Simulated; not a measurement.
**WS2 monolayer (1T): phonons and vibrational spectra**

Wanted: phonon frequencies of WS2 monolayer (1T) and what follows from them.

Main program and level: unnamed code; DFT PBEsol, scalar-relativistic, plane waves, PAW; PAW set soft_1.

## 1. Set-up

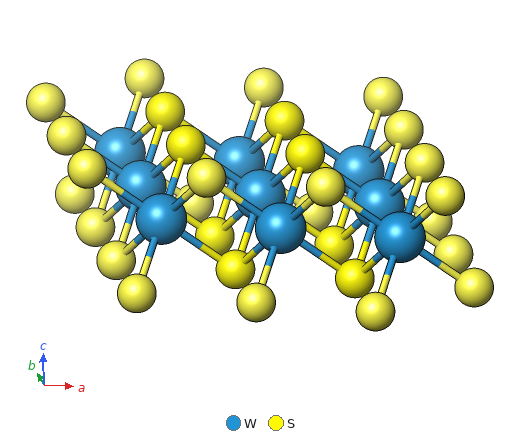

Start, viewed slightly off an axis; tungsten blue, sulfur yellow. 2×2×1 cells are drawn. Some periodic images of atoms are drawn too.

The cell holds 3 atoms: 1 W and 2 S. Its edges and angles: a = 3.170 Å, b = 3.170 Å, c = 20.000 Å, α = 90.0°, β = 90.0°, γ = 120.0°. It derives from WS2. Vacuum lies along c.

## 2. Rough relaxation

A rough relaxation comes first, because large forces or stress need no tight tolerances yet.

The program solves this slab on a cell height of its own, 29.5 Å, in place of the one typed.

The input, input.yaml:

```yaml
crystal:
  lattice:
    - [3.17, 0.0, 0.0]
    - [-1.585, 2.7453, 0.0]
    - [0.0, 0.0, 20.0]
  atoms:
    - { symbol: W, position: [0.0, 0.0, 0.5] }
    - { symbol: S, position: [0.333333, 0.666667, 0.5713] }
    - { symbol: S, position: [0.666667, 0.333333, 0.4287] }
  periodic: [true, true, false]
kpoints:
  mp_grid: { grid: [9, 9, 1] }
hamiltonian:
  xc: pbesol
  pseudopotentials: { kind: paw, paw: { folder: soft_1 }, xc_functional: pbe }
scf:
  occupations: { method: gaussian, width: 0.1 }
output:
  forces: true
  stress: true
  eigenvalues: true
relax:
  adjacent_minimum: "off"
  f_tol: 0.05
  max_steps: 80
  cell: { stress_2d_tol: 0.02 }
```

On the command line:

```console
> dft run input.yaml --threads 4 --pin off --max-ram 16384MiB --backend cpu --events-out ev --progress --plain --runs-dir out
```

Numbers of over 12 decimals in the logs are rounded to 6 here.

Output:

```text
[...]
F+E_penalty+E_count = -12029.16153148 eV   max|allowed force component| = 2.243e-3 eV/Å   (the final SCF, on the basis selected at the relaxed cell)
  cell:  # Å, volume = 252.9721 Å³
    - [3.146520, 0.0, 0]
    - [-1.573260, 2.724967, 0]
    - [0, 0, 29.504]
  atoms:
    - { symbol: W, position: [0, 0, 0.338937] }
    - { symbol: S, position: [0.333333, 0.666667, 0.392775] }
    - { symbol: S, position: [0.666667, 0.333333, 0.285099] }
[key lines of the parts left out:]
SCF converged after 6 iterations
Free energy (F): -12029.161531 eV
Fermi energy:    -4.985531 eV
P = ½ c Tr σ = 0.0013 N/m
```

Elapsed: 6.5 s, on 4 threads of Arm Neoverse V1, shared host; peak memory 0.53 GiB.

Step by step:

```csv
step,energy less that of the first step (eV),largest force component (eV/Å),volume (Å³)
1,0.0000,2.8510,256.76
2,-0.4032,0.4223,254.18
3,-0.4143,0.0569,253.66
4,-0.4146,0.0021,252.97
5*,-0.4144,0.0022,252.97
```

Relaxation steps marked * repeat the geometry before them on a plane-wave basis chosen anew for their cell, so energy and pressure can jump there.

The run keeps the 12 symmetry operations that it works with, so distortions that break them were not tested.

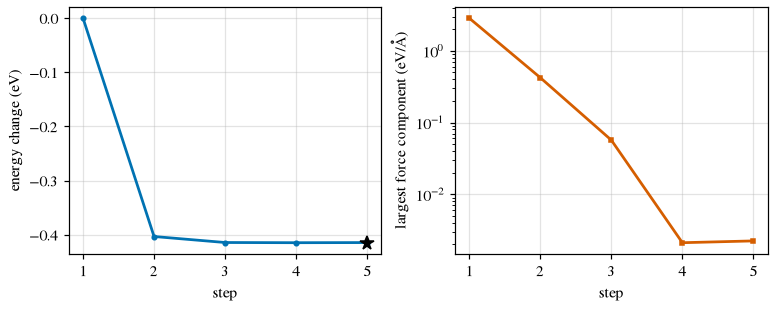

Energy and largest force along the relaxation. Stars mark steps on a basis chosen anew.

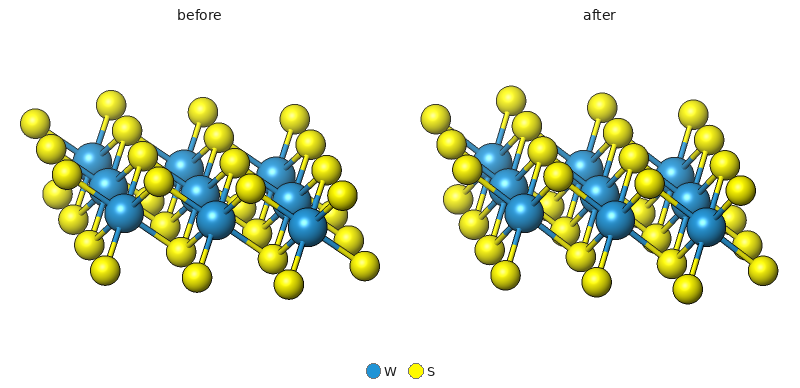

The structure before and after the relaxation, drawn at the same scale.

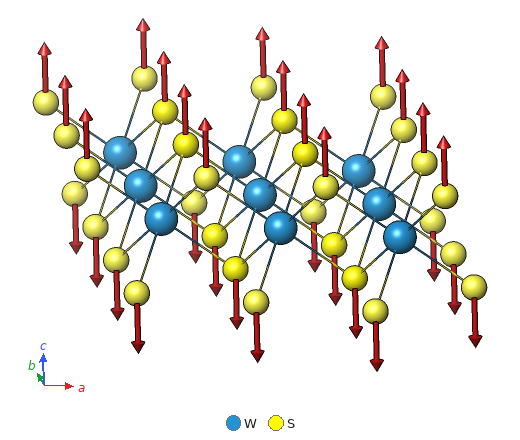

Displacements in the relaxation, exaggerated, measured against the changing cell; the longest in the cell stands for 0.16 Å. 2×2×1 cells are drawn. Some periodic images of atoms are drawn too.

```csv
cell as run,before,after,change
a (Å),3.170,3.147,-0.7 %
b (Å),3.170,3.147,-0.7 %
```

The atoms that moved most (Å, along periodic axes as changes of fractional coordinates times the final cell, across vacuum about the mean position):

```csv
atom,dx,dy,dz,length
S3,0.000,0.000,-0.162,0.162
S2,0.000,0.000,0.162,0.162
```

The relaxed structure:

```xyz
3
Lattice="3.1465 0.0000 0.0000 -1.5733 2.7250 0.0000 0.0000 0.0000 29.5040" Properties=species:S:1:pos:R:3
W     0.0000    0.0000   10.0000
S     0.0000    1.8166   11.5884
S     1.5733    0.9083    8.4116
```

Numbers from this step:

- gap on the k-mesh: 0 eV
- area per atom: 2.858 Å²

The relaxation ends with a largest force component of 0.0022 eV/Å.

## 3. Bringing the structure to rest

The cell and atoms are relaxed, since residual forces and stress would shift the frequencies.

The input, input.yaml:

```yaml
crystal:
  lattice:
    - [3.1465204505, 0.0, 0.0]
    - [-1.5732602253, 2.7249666437, 0.0]
    - [0.0, 0.0, 29.504]
  atoms:
    - { symbol: W, position: [0.0, 0.0, 0.3389370933] }
    - { symbol: S, position: [0.3333333333, 0.6666666667, 0.3927749123] }
    - { symbol: S, position: [0.6666666667, 0.3333333333, 0.2850992742] }
  periodic: [true, true, false]
kpoints:
  mp_grid: { grid: [15, 15, 1] }
hamiltonian:
  xc: pbesol
  pseudopotentials: { kind: paw, paw: { folder: soft_1 }, xc_functional: pbe }
scf:
  occupations: { method: gaussian, width: 0.1 }
output:
  forces: true
  stress: true
  eigenvalues: true
  write_density: true
  write_potential: true
  elf: true
  volumetric_format: npy
relax:
  adjacent_minimum: "off"
  f_tol: 0.005
  max_steps: 80
  cell: { stress_2d_tol: 0.02 }
```

Output:

```text
[...]
Crystal: 3 atoms, lattice volume = 252.972 Å³
Basis set: ecut = 420 eV, 4923 PW (Γ), exchange–correlation on 48×48×400 points (8 copies of the dense FFT grid, shifted against one another)
Bands: 17, of which v1, the nominal top of the filled ones, is band 13 counted from 1 (12 counted from 0)
Symmetry: 12 space group operations
[...]
k-points: 27 of 225
[...]
SCF iter   1: F=—  HF=-12029.583155 eV  |F-HF|=—  |Δ(HF+E_count)|=         —  Δρ=2.03e-2  dr2=1.23e0  ethr=3.10e-3  ⟨swp⟩=18.3  Hψ=5367  notcnv=0
[...]
SCF iter   8: F=-12029.159874 eV  HF=-12029.159873 eV  |F-HF|=2.71e-8  |Δ(HF+E_count)|=   1.32e-7  Δρ=2.32e-6  dr2=7.98e-9  ethr=3.85e-10  ⟨swp⟩=23.7  Hψ=6136  notcnv=0
SCF 1 converged in 8 iterations: F = -12029.159874 eV  dr2 = 7.98e-9
[...]
relax step   1: F+E_penalty+E_count = -12029.15987351 eV  Δ(F+E_penalty+E_count) = +0.000e0 eV  max|allowed force component| = 1.866e-2 eV/Å  Δτ_max = 0.0000 Å  P = +0.047 N/m  Ω = 252.972 Å³  fix = [c, alpha, beta]  reactions: c +0.000 N/m  (8 SCF iters, dr2 threshold 1.00e-7 eV, accepted)
Crystal: 3 atoms, lattice volume = 252.926 Å³
[...]
SCF iter   4: F=-12029.159899 eV  HF=-12029.159899 eV  |F-HF|=1.17e-8  |Δ(HF+E_count)|=   4.63e-8  Δρ=9.16e-7  dr2=2.39e-9  ethr=8.37e-11  ⟨swp⟩=18.2  Hψ=5212  notcnv=0
SCF 2 converged in 4 iterations: F = -12029.159899 eV  dr2 = 2.39e-9
relax step   2: F+E_penalty+E_count = -12029.15989897 eV  Δ(F+E_penalty+E_count) = -2.546e-5 eV  max|allowed force component| = 4.354e-3 eV/Å  Δτ_max = 0.0016 Å  P = -0.028 N/m  Ω = 252.926 Å³  energy of the carried Pulay correction = +3.259e-6 eV  fix = [c, alpha, beta]  reactions: c -0.000 N/m  (4 SCF iters, dr2 threshold 2.18e-8 eV, accepted)
Crystal: 3 atoms, lattice volume = 252.871 Å³
[...]
SCF iter   4: F=-12029.159905 eV  HF=-12029.159905 eV  |F-HF|=3.20e-9  |Δ(HF+E_count)|=   1.05e-8  Δρ=2.83e-7  dr2=5.08e-10  ethr=4.31e-12  ⟨swp⟩=12.7  Hψ=4883  notcnv=0
SCF 3 converged in 4 iterations: F = -12029.159905 eV  dr2 = 5.08e-10
relax step   3: F+E_penalty+E_count = -12029.15990501 eV  Δ(F+E_penalty+E_count) = -6.038e-6 eV  max|allowed force component| = 1.452e-4 eV/Å  Δτ_max = 0.0001 Å  P = -0.004 N/m  Ω = 252.871 Å³  energy of the carried Pulay correction = +7.173e-6 eV  fix = [c, alpha, beta]  reactions: c -0.000 N/m  (4 SCF iters, dr2 threshold 1.12e-9 eV, accepted)
[...]
SCF iter   9: F=-12029.159897 eV  HF=-12029.159897 eV  |F-HF|=7.28e-12  |Δ(HF+E_count)|=  2.00e-11  Δρ=9.38e-9  dr2=1.31e-13  ethr=1.00e-12  ⟨swp⟩=13.1  Hψ=4031  notcnv=0
SCF 4 converged in 9 iterations: F = -12029.159897 eV  dr2 = 1.31e-13
relax step   4: F+E_penalty+E_count = -12029.15989714 eV  Δ(F+E_penalty+E_count) = +7.869e-6 eV  max|allowed force component| = 1.340e-4 eV/Å  Δτ_max = 0.0000 Å  P = -0.004 N/m  Ω = 252.871 Å³  fix = [c, alpha, beta]  reactions: c -0.000 N/m  stress off target by 4.07e-3 N/m on what of the cell is left free  SCF on the basis re-selected at this cell (its energy is not comparable with the rows above)  (9 SCF iters)
[...]
SCF converged after 9 iterations
Free energy (F): -12029.159897 eV
[...]
Internal energy: -12029.151618 eV  (E = F + TS)
E sigma→0 (E₀):  -12029.155758 eV
Entropy (-TS):   -0.008279 eV (-2.760 meV/atom)
Fermi energy:    -4.872670 eV
[...]
--- Forces (eV/Å), atoms counted from 1 ---
  atom   1  W      0.00000000     0.00000000     0.00000000
  atom   2  S      0.00000000     0.00000000    -0.00013404
  atom   3  S     -0.00000000     0.00000000     0.00013404
  max |Σ_I F_I| component: 9.25e-18 eV/Å
--- 2D stress c σ (N/m, compression-positive) ---
       -0.004073       0.000000       0.000000
        0.000000      -0.004073      -0.000000
        0.000000      -0.000000      -0.000000
  P = ½ c Tr σ = -0.0041 N/m
--- Band table (eV; the first three rows and the last of 27) ---
  k-point 0: bands = [... 9 lower, -8.2901, -5.9995, -5.6876, -5.6876, -5.2458, -5.2458, -1.3876, -1.3876]
  k-point 1: bands = [... 9 lower, -7.9940, -6.3967, -6.1077, -5.9348, -4.9549, -4.8345, -1.6512, -1.4206]
  k-point 2: bands = [... 9 lower, -7.8010, -7.3286, -6.6083, -6.0261, -4.7018, -4.3582, -2.0918, -1.4621]
  k-point 26: bands = [... 9 lower, -9.1357, -9.1357, -9.0802, -4.2917, -4.2917, -3.8470, -1.1490, -1.1490]
--- Relaxed structure (3 steps of the walk, 3 accepted, 1 SCFs on fresh bases) ---
[...]
cell:  # Å, volume = 252.8709 Å³
    - [3.145891, 2.8861843864563973e-11, 0]
    - [-1.572945, 2.724422, 0]
    - [0, 0, 29.504]
  atoms:
    - { symbol: W, position: [0, 0, 0.338937] }
    - { symbol: S, position: [0.333333, 0.666667, 0.392828] }
    - { symbol: S, position: [0.666667, 0.333333, 0.285046] }
```

Elapsed: 10 s, on 4 threads; peak memory 0.59 GiB; 38 s of CPU time.

Little changed from the start: no atom moved by 0.005 Å and no cell edge by 0.1 %.

This step gave:

* area per atom: 2.857 Å²

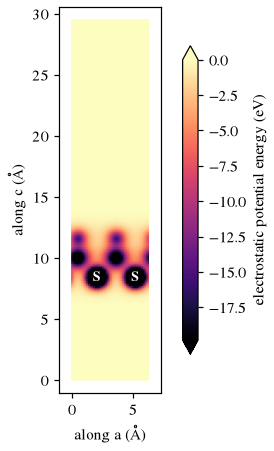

Electrostatic potential energy in the ac plane at fractional y = 0.333, with atoms of S within 0.2 Å of it. With pseudopotentials it is smooth inside the atoms' cores, unlike the true potential.

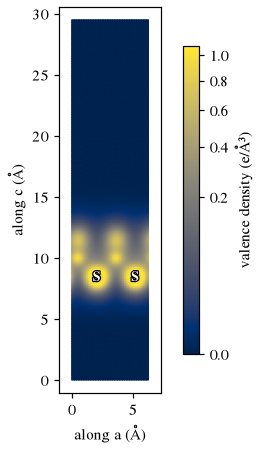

Valence density in the ac plane at fractional y = 0.333, with atoms of S within 0.2 Å of it. It is the smooth field of the valence electrons, not physical close to the nuclei. The colour scale is stretched toward low values.

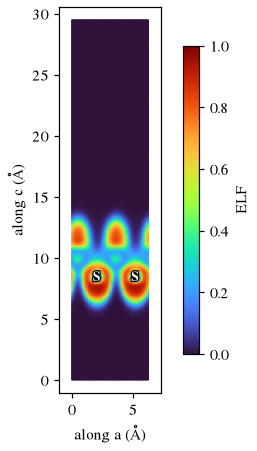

ELF in the ac plane at fractional y = 0.333, with atoms of S within 0.2 Å of it. It is the smooth field of the valence electrons, not physical close to the nuclei.

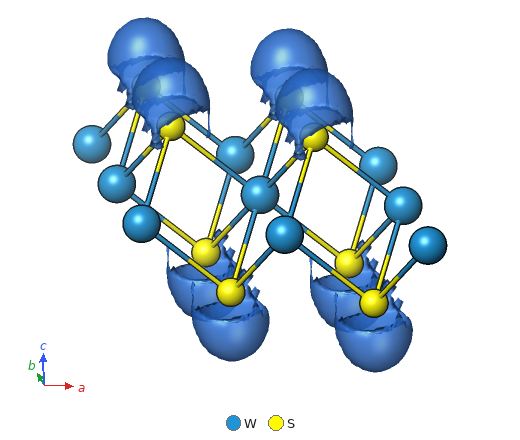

Surface of ELF = 0.85. 2×2×1 cells are drawn.

## 4. Tight relaxation

Phonons need a cell at rest on their own settings, so the relaxation is repeated with tight tolerances on forces and stress, using the mesh and the filling of the phonon run that follows.

input.yaml, the sections that differ from step 3:

```yaml
crystal:
  lattice:
    - [3.1458909957, 0.0, 0.0]
    - [-1.5729454979, 2.7244215198, 0.0]
    - [0.0, 0.0, 29.504]
  atoms:
    - { symbol: W, position: [0.0, 0.0, 0.3389370933] }
    - { symbol: S, position: [0.3333333333, 0.6666666667, 0.3928278785] }
    - { symbol: S, position: [0.6666666667, 0.3333333333, 0.285046308] }
  periodic: [true, true, false]
kpoints:
  mp_grid: { grid: [18, 18, 1] }
scf:
  occupations: { method: methfessel_paxton, width: 0.2 }
relax:
  adjacent_minimum: "off"
  f_tol: 0.001
  max_steps: 60
  cell: { stress_2d_tol: 0.002 }
# hamiltonian, output: as in step 3
```

Output:

```text
[...]
Crystal: 3 atoms, lattice volume = 252.871 Å³
Basis set: ecut = 420 eV, 4923 PW (Γ), exchange–correlation on 48×48×400 points (8 copies of the dense FFT grid, shifted against one another)
Bands: 17, of which v1, the nominal top of the filled ones, is band 13 counted from 1 (12 counted from 0)
Symmetry: 12 space group operations
[...]
k-points: 37 of 324
[...]
--- Relaxed structure (3 steps of the walk, 3 accepted, 1 SCFs on fresh bases) ---
[...]
cell:  # Å, volume = 252.7759 Å³
    - [3.145300, 2.8862101464782836e-11, 0]
    - [-1.572650, 2.723910, 0]
    - [0, 0, 29.504]
  atoms:
    - { symbol: W, position: [0, 0, 0.338937] }
    - { symbol: S, position: [0.333333, 0.666667, 0.392829] }
    - { symbol: S, position: [0.666667, 0.333333, 0.285046] }
[key lines of the parts left out:]
SCF converged after 10 iterations
Free energy (F): -12029.159065 eV
Fermi energy:    -4.888025 eV
P = ½ c Tr σ = -0.0001 N/m
```

Run time: 13 s. Hardware: 4 threads; peak memory 0.61 GiB; 50 s of CPU time.

Little changed from the start: no atom moved by 0.005 Å and no cell edge by 0.1 %.

This step gave:

| Item | Value |
| --- | --- |
| area per atom | 2.856 Å² |

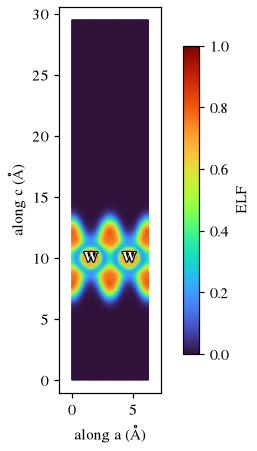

ELF in the ac plane at fractional y = 0.000, with atoms of W within 0.2 Å of it. It is the smooth field of the valence electrons, not physical close to the nuclei. The map starts off the cell's origin, so that atoms lie inside it.

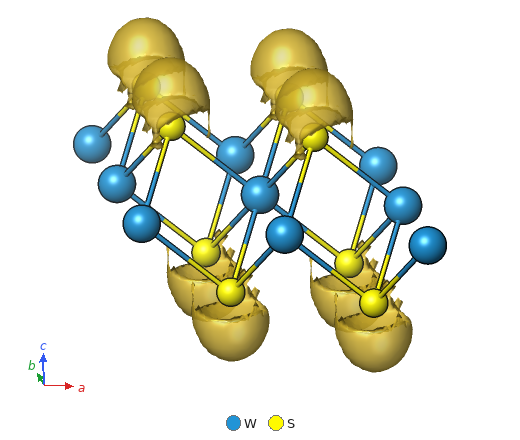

Surface of ELF = 0.85. 2×2×1 cells are drawn.

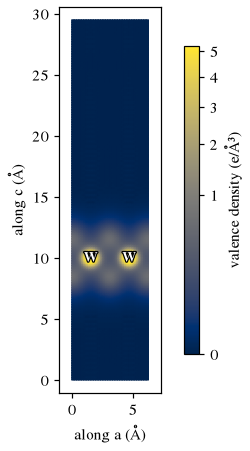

Valence density in the ac plane at fractional y = 0.000, with atoms of W within 0.2 Å of it. It is the smooth field of the valence electrons, not physical close to the nuclei. The map starts off the cell's origin, so that atoms lie inside it. The colour scale is stretched toward low values.

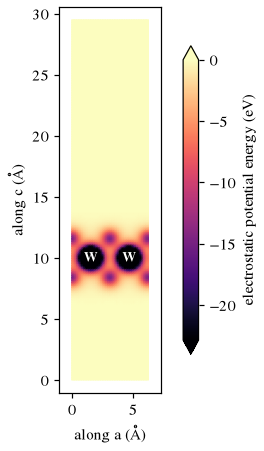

Electrostatic potential energy in the ac plane at fractional y = 0.000, with atoms of W within 0.2 Å of it. With pseudopotentials it is smooth inside the atoms' cores, unlike the true potential. The map starts off the cell's origin, so that atoms lie inside it.

The largest force component left is 0.12 meV/Å, within the tolerances set.

## 5. Zone-centre response

The zone centre comes first: it holds the modes that light can see, as far as symmetry allows. No field response is asked, since the mesh shows no gap.

input.yaml, the sections that differ from step 4:

```yaml
crystal:
  lattice:
    - [3.1452997703, 0.0, 0.0]
    - [-1.5726498852, 2.7239095036, 0.0]
    - [0.0, 0.0, 29.504]
  atoms:
    - { symbol: W, position: [0.0, 0.0, 0.3389370933] }
    - { symbol: S, position: [0.3333333333, 0.6666666667, 0.392828632] }
    - { symbol: S, position: [0.6666666667, 0.3333333333, 0.2850455545] }
  periodic: [true, true, false]
output:
  eigenvalues: true
phonons:
  method: dfpt
# kpoints, hamiltonian, scf: as in step 4
# relax: removed
```

Output:

```text
Warning: crystal.symmetry: narrowed to the stabiliser of the run's FFT grids — unitary ops 12 → 6. A phonons.method: dfpt run fills in the rows of the dynamical matrix that it does not solve by its symmetry operations, which is exact only for operations that map its FFT grids onto themselves: filled in by any other, the frequencies could depend on the order in which like atoms are typed, or, by more than the grids' own error, on where the crystal sits among the grids' points. Excluded: 6 operations. The run can therefore solve more perturbations, solve them on more k-points, or both, and cost more. [rest of the remark cut]
[...]
Crystal: 3 atoms, lattice volume = 252.776 Å³
Basis set: ecut = 420 eV, 4923 PW (Γ), exchange–correlation on 48×48×400 points (8 copies of the dense FFT grid, shifted against one another)
Bands: 17, of which v1, the nominal top of the filled ones, is band 13 counted from 1 (12 counted from 0)
Symmetry: 12 space group operations
k-points: 91 of 324 (irreducible under 2 space group operations, time reversal used)
[...]
SCF iter   1: F=—  HF=-12029.580293 eV  |F-HF|=—  |Δ(HF+E_count)|=         —  Δρ=2.03e-2  dr2=1.22e0  ethr=3.10e-3  ⟨swp⟩=16.8  Hψ=17268  notcnv=0
[...]
SCF iter  11: F=-12029.159065 eV  HF=-12029.159065 eV  |F-HF|=7.28e-12  |Δ(HF+E_count)|=  4.37e-11  S|Δr|=    0.00e0  Δρ=8.35e-9  dr2=1.74e-13  ethr=1.00e-12  ⟨swp⟩=15.9  Hψ=13864  notcnv=0
SCF 1 converged in 11 iterations: F = -12029.159065 eV  dr2 = 1.74e-13
[...]
DFPT response loops at Γ: preconditioner auto → none (partly filled bands, converged f_vac=0.761); β = 0.50; Broyden in place of MSR1
SCF converged after 11 iterations
[...]
Free energy (F): -12029.159065 eV
[...]
Internal energy: -12029.162084 eV  (E = F + TS)
E sigma→0 (E₀):  -12029.159819 eV
Entropy (-TS):   0.003020 eV (1.007 meV/atom)
Fermi energy:    -4.888024 eV
[...]
--- Band table (eV; the first three rows and the last of 91) ---
  k-point 0: bands = [... 9 lower, -8.2893, -5.9975, -5.6835, -5.6835, -5.2435, -5.2435, -1.3841, -1.3841]
  k-point 1: bands = [... 9 lower, -8.0586, -6.2536, -6.0143, -5.9159, -5.0053, -4.9187, -1.5760, -1.4082]
  k-point 2: bands = [... 9 lower, -7.7866, -7.0456, -6.4513, -5.9838, -4.7734, -4.5001, -1.9564, -1.4503]
  k-point 90: bands = [... 9 lower, -9.4931, -9.3849, -8.2914, -5.0989, -4.5523, -2.5476, -2.3669, -0.1923]
--- Phonons (Γ-DFPT): 6 representative perturbations + reference, on 91 of 324 k-points (Σ response iterations 31) ---
  ASR residual: 2.138e-5 → 0.000e0 eV/Å²; symmetrization residual: 2.078e-5 eV/Å²
  The last average, over the group as it would stand without the narrowing to the FFT grids, took up to 2.696e-6 eV/Å² of the zone centre's force constants
  ASR residual per site (eV/Å²): 6.27e-6 1.25e-5 2.14e-5
  Γ frequencies (cm⁻¹): 0.00 0.00 0.00 225.84 225.84 276.00 276.00 371.30 383.39
  non-analytic LO–TO correction: not included (Born effective charges unavailable; polar crystals: no LO–TO splitting at Γ)
```

It took 83 s on 4 threads; peak memory 1.5 GiB.

Numbers from this step:

```
sum-rule residual before enforcement                    : 2.14e-5 eV/Å²
point group                                             : -3m
highest optical mode at the zone centre (no LO-TO term) : 383.4 cm⁻¹
lowest optical zone-centre mode                         : 225.8 cm⁻¹
```

Patterns of degenerate modes are one choice out of their space. Modes at Γ, with each element's share of the kinetic energy:

```csv
mode,frequency (cm⁻¹),symmetry,W %,S %
1,0.0,acoustic,74,26
2,0.0,acoustic,74,26
3,0.0,acoustic,74,26
4,225.8,Eu,26,74
5,225.8,Eu,26,74
6,276.0,Eg,0,100
7,276.0,Eg,0,100
8,371.3,A1g,0,100
9,383.4,A2u,26,74
```

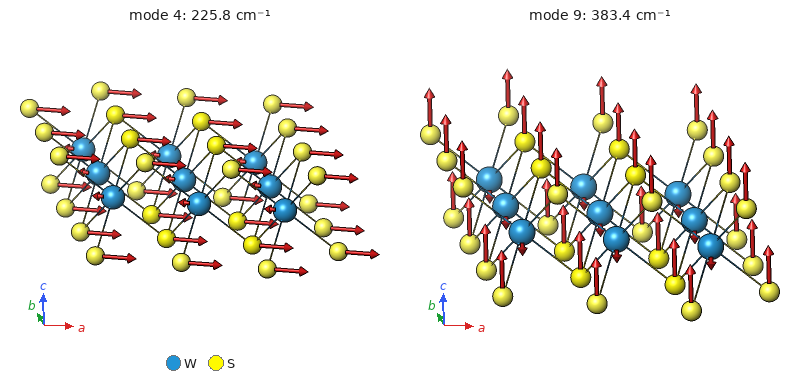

Displacement patterns of modes 4 and 9 at Γ; arrows are exaggerated. 2×2×1 cells are drawn. Some periodic images of atoms are drawn too.

Before it was imposed, the acoustic sum rule was missed by 2.1e-5 eV/Å². Small misses are needed for a sound result but don't prove that mesh and cutoff are converged. The lowest optical mode is real, 226 cm⁻¹.

(Continued in part 2 of 2.)

[Logs are printed without paths, hosts, clocks, repeated set-up lines and the standing remarks that a program may print on its own settings, such as how far it seeks lower states.]

[Hosts, paths, dates, database ids (printed as entryN), source tags and the programs' standing remarks are cut or masked in the printed files.]
